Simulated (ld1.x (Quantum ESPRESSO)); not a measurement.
**A PAW potential for La, from input to tests**

Aim: build the potential from the settings below, then test how well it stands in for the atom: other configurations, scattering, ghost states and the plane-wave cutoff that it needs.

Program: ld1.x (Quantum ESPRESSO) 7.5. Reference atom: PBE, scalar-relativistic, spherical and spin-unpolarised. All values are calculated.

## 1. Starting point

The settings as typed:

| Property | Result |
| --- | --- |
| element | lanthanum (La, Z = 57) |
| type | PAW |
| frozen core | [Kr] 4d10 |
| valence charge | 11 |
| reference configuration | 4f0 5s2 5p6 5d1 6s2 6p0 |
| partial waves | 5s (bound): rcut 2.00, rcutus 2.50 bohr; 6s (bound): rcut 2.00, rcutus 2.50 bohr; 5p (bound): rcut 3.05, rcutus 3.30 bohr; 6p (bound, empty): rcut 3.05, rcutus 3.30 bohr; 5d (bound): rcut 2.80, rcutus 3.15 bohr; 5d channel at 2 Ry: rcut 2.80, rcutus 3.15 bohr; 4f (bound, empty): rcut 1.15, rcutus 1.60 bohr; 4f channel at 0.15 Ry: rcut 1.15, rcutus 1.60 bohr |
| local potential | all-electron potential smoothed inside 1.90 bohr (lloc = -1) |
| core correction | Bessel-smoothed model core inside 1.35 bohr |
| augmentation charge | BESSEL, radius 1.05 bohr |

The nodes and maxima of the atom's own shells, from an earlier all-electron run, set the scale for the radii.

All-electron outer shells of the reference configuration (PBE, scalar-relativistic, ld1.x):

```tsv
shell	level (eV)	outermost node (bohr)	outermost maximum (bohr)
4p	-200.00	0.34	0.63
4d	-103.85	0.32	0.68
5s	-38.92	0.77	1.41
5p	-22.40	0.83	1.58
4f	-4.35	–	0.75
6s	-3.68	1.86	3.84
5d	-3.09	0.95	2.21
6p	-1.35	2.21	4.93
```

## 2. Generation

The input, La.in:

```
 &input
   title='La', zed=57., rel=1, dft='PBE', iswitch=3,
   config='[Xe] 4f0 5d1 6s2 6p0',
   nld=4, rlderiv=3.60, eminld=-5.0, emaxld=5.0, deld=0.02
 /
 &inputp
   pseudotype=3, lpaw=.true., tm=.true., lloc=-1, rcloc=1.90,
   nlcc=.true., new_core_ps=.true., rcore=1.35,
   which_augfun='BESSEL', rmatch_augfun=1.05,
   file_pseudopw='La.UPF', file_wfcaegen='ae.wfc', file_wfcncgen='nc.wfc', file_beta='beta', file_chi='chi', file_wfcusgen='us.wfc'
 /
8
5S  1  0   2.00   0.00  2.00  2.50  0.0
6S  2  0   2.00   0.00  2.00  2.50  0.0
5P  2  1   6.00   0.00  3.05  3.30  0.0
6P  3  1   0.00   0.00  3.05  3.30  0.0
5D  3  2   1.00   0.00  2.80  3.15  0.0
5D  3  2   0.00   2.00  2.80  3.15  0.0
4F  4  3   0.00   0.00  1.15  1.60  0.0
4F  4  3   0.00   0.15  1.15  1.60  0.0
 &test
   configts(1)='4f0 5s2 5p6 5d1 6s2 6p0'
 /
```

Started as:

```bash
$ ld1.x < La.in > La.out
```

What the program wrote to La.out (without the banner and most projector matrices):

```text
     Program LD1 v.7.5
     --------------------------- All-electron run ----------------------------

     La
     scalar relativistic calculation

     atomic number is 57.00
     dft =PBE   lsd =0 sic =0 latt =0  beta=0.20 tr2=1.0E-14
     Exchange-correlation= PBE
                           (   1   4   3   4   0   0   0)
     mesh =1253 r(mesh) = 100.17801 a.u. xmin = -7.00 dx = 0.01250
     1 Ry =  13.60569312 eV, c = 137.03599908

     n l     nl                  e(Ry)          e(Ha)          e(eV)
     1 0     1S 1( 2.00)     -2848.2624     -1424.1312    -38752.5841
     2 0     2S 1( 2.00)      -453.4136      -226.7068     -6169.0067
     2 1     2P 1( 6.00)      -406.3601      -203.1801     -5528.8112
     3 0     3S 1( 2.00)       -96.9800       -48.4900     -1319.4804
     3 1     3P 1( 6.00)       -81.9569       -40.9784     -1115.0800
     4 0     4S 1( 2.00)       -19.5843        -9.7922      -266.4581
     4 1     4P 1( 6.00)       -14.6996        -7.3498      -199.9978
     3 2     3D 1(10.00)       -60.3798       -30.1899      -821.5086
     5 0     5S 1( 2.00)        -2.8608        -1.4304       -38.9238
     5 1     5P 1( 6.00)        -1.6464        -0.8232       -22.4001
     4 2     4D 1(10.00)        -7.6327        -3.8164      -103.8486
     4 3     4F 1( 0.00)        -0.3194        -0.1597        -4.3451
     5 2     5D 1( 1.00)        -0.2271        -0.1136        -3.0902
     6 0     6S 1( 2.00)        -0.2704        -0.1352        -3.6794
     6 1     6P 1( 0.00)        -0.0994        -0.0497        -1.3518

     final scf error:  7.1E-15 reached in  24 iterations

     Etot =  -16986.577802 Ry,   -8493.288901 Ha, -231114.164786 eV

     Ekin =   17968.644727 Ry,    8984.322364 Ha,  244475.865997 eV
     Encl =  -41108.807198 Ry,  -20554.403599 Ha, -559313.815392 eV
     Eh   =    6559.768131 Ry,    3279.884065 Ha,   89250.192146 eV
     Exc  =    -406.183462 Ry,    -203.091731 Ha,   -5526.407536 eV

     normalization and overlap integrals

     s(1S/1S) =  1.000000  <r> =   0.0251  <r2> =    0.0009  r(max) =   0.0161
     s(2S/2S) =  1.000000  <r> =   0.1074  <r2> =    0.0136  r(max) =   0.0914
     s(2P/2P) =  1.000000  <r> =   0.0942  <r2> =    0.0108  r(max) =   0.0729
     s(3S/3S) =  1.000000  <r> =   0.2852  <r2> =    0.0929  r(max) =   0.2610
     s(3P/3P) =  1.000000  <r> =   0.2832  <r2> =    0.0930  r(max) =   0.2546
     s(4S/4S) =  1.000000  <r> =   0.6542  <r2> =    0.4827  r(max) =   0.6108
     s(4P/4P) =  1.000000  <r> =   0.6931  <r2> =    0.5459  r(max) =   0.6341
     s(3D/3D) =  1.000000  <r> =   0.2600  <r2> =    0.0797  r(max) =   0.2111
     s(5S/5S) =  1.000000  <r> =   1.5570  <r2> =    2.7222  r(max) =   1.4112
     s(5P/5P) =  1.000000  <r> =   1.8039  <r2> =    3.6867  r(max) =   1.5792
     s(4D/4D) =  1.000000  <r> =   0.7675  <r2> =    0.6831  r(max) =   0.6750
     s(4F/4F) =  1.000000  <r> =   1.1808  <r2> =    1.8762  r(max) =   0.7460
     s(5D/5D) =  1.000000  <r> =   3.0007  <r2> =   10.8668  r(max) =   2.2132
     s(6S/6S) =  1.000000  <r> =   4.4227  <r2> =   22.1303  r(max) =   3.8361
     s(6P/6P) =  1.000000  <r> =   5.9851  <r2> =   41.0268  r(max) =   4.9256

     ------------------------ End of All-electron run ------------------------

     --------------------- Generating PAW atomic setup --------------------

      Generating local potential from pseudized AE potential:
      Matching radius rcloc =   1.9000

      Local pseudo, rcloc= 1.881 Estimated cut-off energy=     7.04 Ry

      Computing core charge for nlcc:

       r > 1.36 : true rho core
      Core charge pseudized with two Bessel functions
      Integrated core pseudo-charge :  12.62
      Wfc-us  5S rcutus= 2.477  Estimated cut-off energy=     9.02 Ry
      Wfc-us  6S rcutus= 2.477  Estimated cut-off energy=    18.10 Ry
      Wfc-us  5P rcutus= 3.261  Estimated cut-off energy=     8.26 Ry
      Wfc-us  6P rcutus= 3.261  Estimated cut-off energy=    15.46 Ry
      Wfc-us  5D rcutus= 3.180  Estimated cut-off energy=    11.35 Ry
      Wfc-us  5D rcutus= 3.180  Estimated cut-off energy=    10.13 Ry
      Wfc-us  4F rcutus= 1.619  Estimated cut-off energy=    60.25 Ry
      Wfc-us  4F rcutus= 1.619  Estimated cut-off energy=    65.38 Ry

     Required augmentation: BESSEL   radius:    1.050000
     Suggested rho cutoff for augmentation: 137.96 Ry

     Estimated PAW energy = -457.874087 Ryd

     The PAW screened D coefficients
     8.68632     4.19802     0.00000     0.00000     0.00000     0.00000
     0.00000     0.00000
     4.19802     1.96174     0.00000     0.00000     0.00000     0.00000
     0.00000     0.00000
     0.00000     0.00000    -0.04166     1.26648     0.00000     0.00000
     0.00000     0.00000
     0.00000     0.00000     1.26648     1.23410     0.00000     0.00000
     0.00000     0.00000
     0.00000     0.00000     0.00000     0.00000     0.14849     0.10317
     0.00000     0.00000
     0.00000     0.00000     0.00000     0.00000     0.10317     0.33937
     0.00000     0.00000
     0.00000     0.00000     0.00000     0.00000     0.00000     0.00000
    -1.87124    -1.00508
     0.00000     0.00000     0.00000     0.00000     0.00000     0.00000
    -1.00508    -0.53261

     The PAW descreened D coefficients (US)
    -1.05147    -1.11927     0.00000     0.00000     0.00000     0.00000
     0.00000     0.00000
    -1.11927    -0.80952     0.00000     0.00000     0.00000     0.00000
     0.00000     0.00000
     0.00000     0.00000     5.87880    -2.23347     0.00000     0.00000
     0.00000     0.00000
     0.00000     0.00000    -2.23347    -3.56332     0.00000     0.00000
     0.00000     0.00000
     0.00000     0.00000     0.00000     0.00000     1.33996     2.40856
     0.00000     0.00000
     0.00000     0.00000     0.00000     0.00000     2.40856     2.47213
     0.00000     0.00000
     0.00000     0.00000     0.00000     0.00000     0.00000     0.00000
     6.03236     3.72960
     0.00000     0.00000     0.00000     0.00000     0.00000     0.00000
     3.72960     2.30896

     ------------------- End of pseudopotential generation -------------------

     [... the all-electron block is printed once more ...]


     Computing logarithmic derivative in   3.58127
     Computing logarithmic derivative in   3.58127
     Computing the partial wave expansion
     R is outside the sphere for l=    0 j= 0.00
     R is outside the sphere for l=    0 j= 0.00
     R is outside the sphere for l=    1 j= 0.00
     R is outside the sphere for l=    1 j= 0.00
     R is outside the sphere for l=    2 j= 0.00
     R is outside the sphere for l=    2 j= 0.00
     R is outside the sphere for l=    3 j= 0.00
     R is outside the sphere for l=    3 j= 0.00

     ---------------------- Testing the pseudopotential ----------------------

     La
     scalar relativistic calculation

     atomic number is 57.00   valence charge is 11.00
     dft = SLA  PW   PBX  PBC   lsd =0 sic =0 latt =0  beta=0.20 tr2=1.0E-14
     mesh =1253 r(mesh) = 100.17801 xmin = -7.00 dx = 0.01250

     n l     nl             e AE (Ry)        e PS (Ry)    De AE-PS (Ry)
     4 3     4F   1( 0.00)       -0.31936       -0.31969        0.00033
     1 0     5S   1( 2.00)       -2.86085       -2.86079       -0.00005
     2 1     5P   1( 6.00)       -1.64638       -1.64648        0.00010
     3 2     5D   1( 1.00)       -0.22713       -0.22716        0.00004
     2 0     6S   1( 2.00)       -0.27043       -0.27041       -0.00002
     3 1     6P   1( 0.00)       -0.09935       -0.09929       -0.00006

     eps = 1.3E-15  iter = 27

     Etot =  -16986.577802 Ry,   -8493.288901 Ha, -231114.164786 eV
     Etotps =  -457.874080 Ry,    -228.937040 Ha,   -6229.694224 eV

     Ekin =     107.394222 Ry,      53.697111 Ha,    1461.172825 eV
     Encl =    -208.332850 Ry,    -104.166425 Ha,   -2834.512819 eV
     Ehrt =      49.246870 Ry,      24.623435 Ha,     670.037807 eV
     Ecxc =    -406.182323 Ry,    -203.091161 Ha,   -5526.392038 eV
     (Ecc =     -26.401273 Ry,     -13.200637 Ha,    -359.207623 eV)

     ---------------------- End of pseudopotential test ----------------------
```

Run time: 1.8 s. Hardware: 1 thread of Neoverse-V1, shared host. (Generation and the later configuration tests together.)

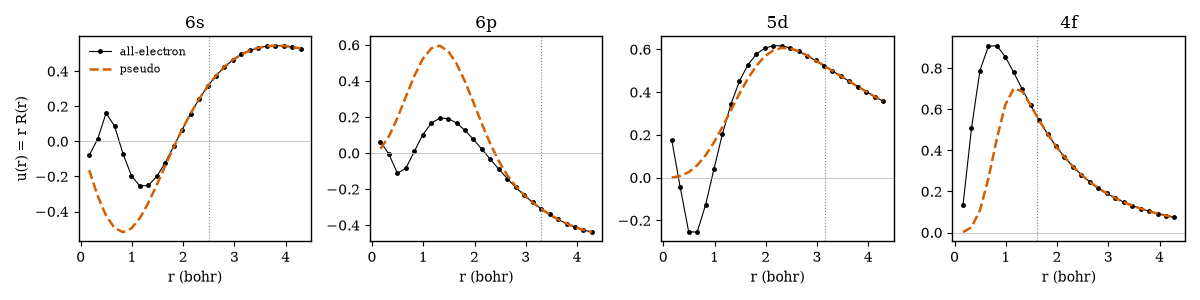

All-electron and pseudo partial waves (6s, 6p, 5d, 4f), with the matching radii dotted. The curves join 26 sampled radii, too few to resolve the innermost nodes.

## 3. Transferability test

The input, La.test.in:

```
 &input
   title='La', zed=57., rel=1, dft='PBE', iswitch=2,
   config='[Xe] 4f0 5d1 6s2 6p0'
 /
 &test
   file_pseudo='La.UPF', nconf=8,
   configts(1)='4f0 5s2 5p6 5d1 6s2 6p0',
   configts(2)='4f0 5s2 5p6 5d1 6s1 6p0',
   configts(3)='4f0 5s2 5p6 5d1 6s0 6p0',
   configts(4)='4f0 5s2 5p6 5d0 6s0 6p0',
   configts(5)='4f0 5s2 5p6 5d0 6s2 6p0',
   configts(6)='4f0 5s2 5p6 5d1 6s0 6p1',
   configts(7)='4f0 5s2 5p6 5d1 6s1.5 6p0',
   configts(8)='4f1 5s2 5p6 5d0 6s2 6p0'
 /
```

Started as:

```bash
$ ld1.x < La.test.in > La.test.out
```

La.test.out, the pseudopotential blocks:

```text
     ---------------------- Testing the pseudopotential ----------------------

     La
     scalar relativistic calculation

     atomic number is 57.00   valence charge is 11.00
     dft =SLA  PW   PBX  PBC   lsd =0 sic =0 latt =0  beta=0.20 tr2=1.0E-14
     mesh =1253 r(mesh) = 100.17801 xmin = -7.00 dx = 0.01250

     n l     nl             e AE (Ry)        e PS (Ry)    De AE-PS (Ry)
     4 3     4F   1( 0.00)       -0.31936       -0.31969        0.00033
     1 0     5S   1( 2.00)       -2.86085       -2.86079       -0.00005
     2 1     5P   1( 6.00)       -1.64638       -1.64648        0.00010
     3 2     5D   1( 1.00)       -0.22713       -0.22716        0.00004
     2 0     6S   1( 2.00)       -0.27043       -0.27041       -0.00002
     3 1     6P   1( 0.00)       -0.09935       -0.09929       -0.00006

     eps = 1.4E-15  iter = 27

     Etot =  -16986.577802 Ry,   -8493.288901 Ha, -231114.164785 eV
     Etotps =  -457.874080 Ry,    -228.937040 Ha,   -6229.694225 eV

     Ekin =     107.394221 Ry,      53.697111 Ha,    1461.172820 eV
     Encl =    -208.332849 Ry,    -104.166425 Ha,   -2834.512814 eV
     Ehrt =      49.246870 Ry,      24.623435 Ha,     670.037807 eV
     Ecxc =    -406.182323 Ry,    -203.091161 Ha,   -5526.392038 eV
     (Ecc =     -26.401273 Ry,     -13.200637 Ha,    -359.207623 eV)

     ---------------------- End of pseudopotential test ----------------------
```

7 tests gave no usable energy difference (4f0 5s2 5p6 5d1 6s1 6p0; 4f0 5s2 5p6 5d1 6s0 6p0; 4f0 5s2 5p6 5d0 6s0 6p0; 4f0 5s2 5p6 5d0 6s2 6p0; others); the test run stopped with "negative rho".

## 4. Scattering by logarithmic derivatives

Taken from the files of the generation run. The phase is arctan(r·u′/u) with u = r·R, unwrapped, with energies in Ry. A pole is an energy at which the radial function vanishes at the test radius. The pseudo phase is shifted by a multiple of π to meet the all-electron one at the reference energy. Levels narrower than the energy grid can be missing from the poles. Left out: s, p, where the overlap operator is not positive , so their phases aren't trusted. The last column is the largest difference on the grid between −1 and +1 Ry.

| channel | radius (bohr) | reference (Ry) | poles AE | poles PS | window around the reference with phases within 0.05 rad (Ry) | largest difference near zero (rad) |
| --- | --- | --- | --- | --- | --- | --- |
| d | 3.58 | -0.23 | 0.19, 3.89 | 0.18, 3.67 | below 4.2 | 0.003 |
| f | 3.58 | -0.32 | -0.29, 2.25 | -0.29, 2.25 | the whole range | 0.011 |

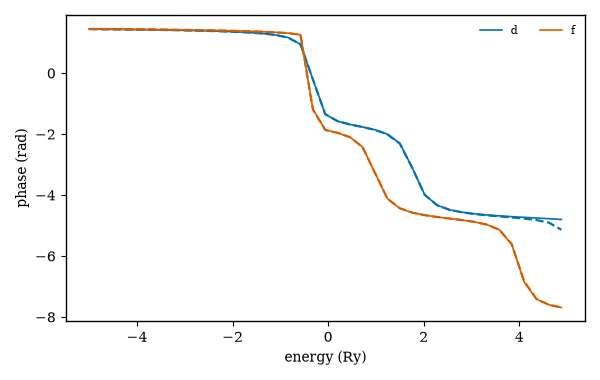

Phases by channel: all-electron solid, pseudo dashed.

## 5. Cutoff and ghost test in a Bessel basis

This step uses the generator's waves and projectors in a separate script. Basis: spherical Bessel functions vanishing at 20 bohr, q² up to the cutoff; potential fixed at the reference.

No cutoffs are read. The overlap operator is not positive in s, p (lowest eigenvalue -0.339), so the test is not defined there. The ghost test is not conclusive.

## 6. What came out

| quantity | value |
| --- | --- |
| cutoffs | not determined |
| bound ghosts | not determined |
| configuration tests | no usable energy difference |
| largest phase difference near zero energy, channels read | 0.011 rad |
| lowest eigenvalue of the overlap (Bessel basis) | -0.339 (p) |

**Reading.** The overlap operator is not positive definite in s, p, so a plane-wave run would break down once the basis is large enough. The test run broke off, so later configurations gave nothing; no test gave an energy difference. No cutoffs are read. Ghosts could not be judged. Near zero energy the phases of the channels with partial waves that could be evaluated agree within 0.011 rad. All of this concerns the isolated atom, not yet a solid.
